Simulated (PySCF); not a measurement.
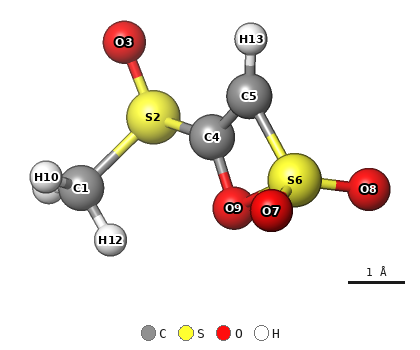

*The structure (ball-and-stick view, seen at a tilt; atoms are numbered from 1 in the order of the input).*

# NMR shielding calculation, with input and output: C3H4O4S2

C3H4O4S2, computed with GIAO BP86/pcSseg-1 NMR shielding, non-relativistic, IEF-PCM water (PySCF 2.14.0).

The geometry comes from this level: GFN2-xTB, coordinate held. Figures and captions count atoms from 1; the log counts them from 0 in places.

The input
```
{"job": {"kind": "nmr", "xc": "BP86", "basis": "pcSseg-1", "solvent": "water", "every": 1, "pop": false}, "charge": 0, "multiplicity": 1}
C     -2.155875    -0.083355     1.123150
S     -1.393226    -0.635807    -0.458312
O     -1.980386     0.006272    -1.623042
C      0.333189    -0.112862    -0.189612
C      1.275682     0.424547    -0.957246
S      2.437735     0.034892     0.361490
O      2.873343     1.129273     1.153372
O      3.305815    -1.063798     0.132806
O      0.899984    -0.538880     0.957991
H     -2.212168     0.997952     1.200587
H     -3.151125    -0.513568     1.145237
H     -1.535539    -0.501321     1.906920
H      1.308505     0.876801    -1.921245
```

The first line tells a small driver script what to run in PySCF; the rest is the geometry in Å.

Launch command:
```bash
OMP_NUM_THREADS=1 python <driver script> task.json out
```

The program's output
```
coarse grid: 13336 points
cycle   1  E = -1213.2459743403  dE =  2.537e+00  |g| = 1.628e+00  |ddm| = 4.052e+00
cycle   2  E = -1209.8256631430  dE =  3.420e+00  |g| = 4.264e+00  |ddm| = 6.184e+00
cycle   3  E = -1213.5671066281  dE = -3.741e+00  |g| = 8.149e-01  |ddm| = 5.781e+00
cycle   4  E = -1213.6991064220  dE = -1.320e-01  |g| = 3.400e-01  |ddm| = 1.169e+00
cycle   5  E = -1213.7084272116  dE = -9.321e-03  |g| = 2.390e-01  |ddm| = 4.290e-01
cycle   6  E = -1213.7211673114  dE = -1.274e-02  |g| = 4.950e-02  |ddm| = 2.341e-01
cycle   7  E = -1213.7216349343  dE = -4.676e-04  |g| = 2.279e-02  |ddm| = 5.819e-02
cycle   8  E = -1213.7217186180  dE = -8.368e-05  |g| = 8.056e-03  |ddm| = 2.414e-02
cycle   9  E = -1213.7217315218  dE = -1.290e-05  |g| = 1.914e-03  |ddm| = 7.843e-03
cycle  10  E = -1213.7217317659  dE = -2.441e-07  |g| = 1.596e-03  |ddm| = 2.367e-03
final grid: 123440 points
cycle  11  E = -1213.8636668461  dE = -1.892e-05  |g| = 1.257e-02  |ddm| = 2.880e-02
cycle  12  E = -1213.8635254000  dE =  1.414e-04  |g| = 2.930e-02  |ddm| = 3.814e-02
cycle  13  E = -1213.8636941629  dE = -1.688e-04  |g| = 2.729e-03  |ddm| = 2.988e-02
cycle  14  E = -1213.8636956614  dE = -1.499e-06  |g| = 7.608e-04  |ddm| = 3.223e-03
cycle  15  E = -1213.8636957356  dE = -7.417e-08  |g| = 3.233e-04  |ddm| = 7.472e-04
cycle  16  E = -1213.8636957887  dE = -5.307e-08  |g| = 9.845e-05  |ddm| = 3.044e-04
cycle  17  E = -1213.8636957906  dE = -1.869e-09  |g| = 2.743e-05  |ddm| = 9.298e-05
cycle  18  E = -1213.8636957907  dE = -1.342e-10  |g| = 1.123e-05  |ddm| = 2.982e-05
```

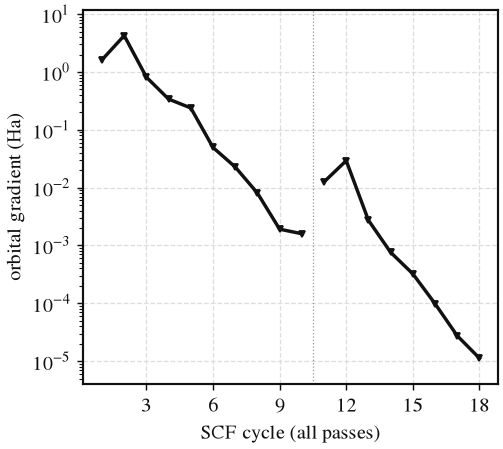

*Convergence of the self-consistent field: orbital gradient against the SCF cycle. The dotted line marks the change from a coarse to the final integration grid.*

The first 10 cycles use a coarse grid, the final grid takes over at cycle 11, and the field converges after 18 cycles in all.

```
converged SCF energy = -1213.8636957907

GIAO shielding tensors (ppm)
atom      isotropic    diamagn.    paramagn.     s11        s22        s33       span
  0 C      136.981     254.597    -117.615    102.754    127.191    180.999     78.244
  1 S      119.651    1052.749    -933.098    -56.782     44.942    370.793    427.575
  2 O      272.720     397.385    -124.665     73.534    262.052    482.575    409.041
  3 C        0.529     268.167    -267.639   -113.023     15.579     99.030    212.053
  4 C       53.145     257.887    -204.742     13.762     70.903     74.770     61.008
  5 S      164.169    1051.068    -886.899     19.175     73.084    400.248    381.073
  6 O       63.158     396.762    -333.604     -0.910     55.650    134.736    135.646
  7 O       66.969     395.412    -328.442     -1.023     56.015    145.916    146.938
  8 O        6.667     407.249    -400.581    -59.955    -57.441    137.398    197.353
  9 H       28.032      30.324      -2.292     24.766     26.672     32.658      7.892
 10 H       28.314      27.656       0.658     25.601     26.321     33.019      7.418
 11 H       28.889      31.118      -2.229     24.698     28.736     33.233      8.535
 12 H       24.979      32.025      -7.046     23.858     25.156     25.922      2.063
```

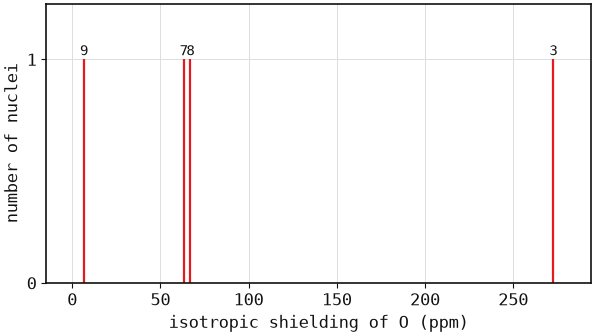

*Isotropic shieldings of the oxygen nuclei in this fixed geometry, labelled by atom number; shielding grows to the right, so chemical shift grows to the left.*

The least shielded is O9 (6.7 ppm), the most shielded O3 (272.7 ppm).

Summary

```tsv
quantity	value
outcome	converged
total energy	−1213.863696 hartree
HOMO	−6.00 eV
LUMO	−2.29 eV
dipole moment	3.08 D
isotropic shielding, C	0.5 to 137.0 ppm
isotropic shielding, S	119.7 to 164.2 ppm
isotropic shielding, O	6.7 to 272.7 ppm
isotropic shielding, H	25.0 to 28.9 ppm
hardware	1 CPU thread, shared host
wall time	35 s
peak memory	0.76 GiB
```

Hardware: one thread of Arm Neoverse N1. The machine was shared with other jobs.
